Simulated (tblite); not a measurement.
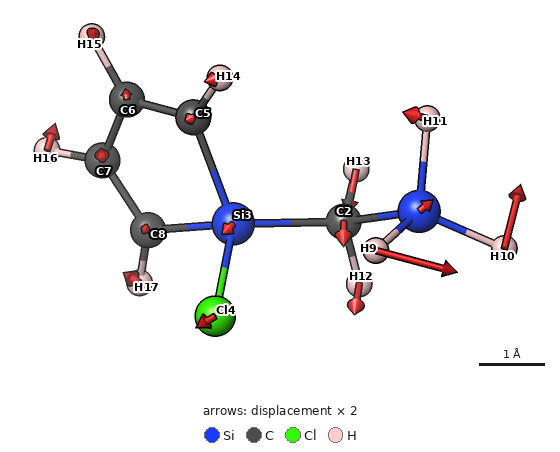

A relaxation of C5H9ClSi2. The starting structure is drawn; red arrows show the displacements, magnified 2 times. The two geometries are superimposed by the best rigid fit.

Style: ball-and-stick. Shown from a free direction.

All numbers below come from tblite 0.8.0, GFN2-xTB geometry optimisation, gas phase. 

Question: Which element moves most?

Answer: Hydrogen: up to 0.66 Å, against 0.25 Å for carbon.

Question: Describe the change and its energy.

Answer: Over 88 geometry steps the energy falls by 13.9 kcal/mol. The largest move after the best rigid fit is that of an H atom, 0.66 Å. Largest moves by element: H 0.66 Å, C 0.25 Å, Cl 0.19 Å, Si 0.15 Å. Near-neighbour distances that change, for instance: Cl–Si 2.101 → 2.032 Å, C–Si 1.835 → 1.898 Å, C–C 1.404 → 1.458 Å, C–H 1.131 → 1.081 Å. Bond angles that change, for instance: Si–C–Si 108.2° → 115.0°, C–C–H 128.2° → 122.4°, Si–C–H 114.2° → 108.9°. Groups turn about C–Si by about 25°.

Timing: the GFN2-xTB geometry optimisation behind this (17 atoms in its input) took 0.72 s on one thread of Arm Neoverse V2, with a peak memory of 0.18 GiB. The host was shared with other jobs.
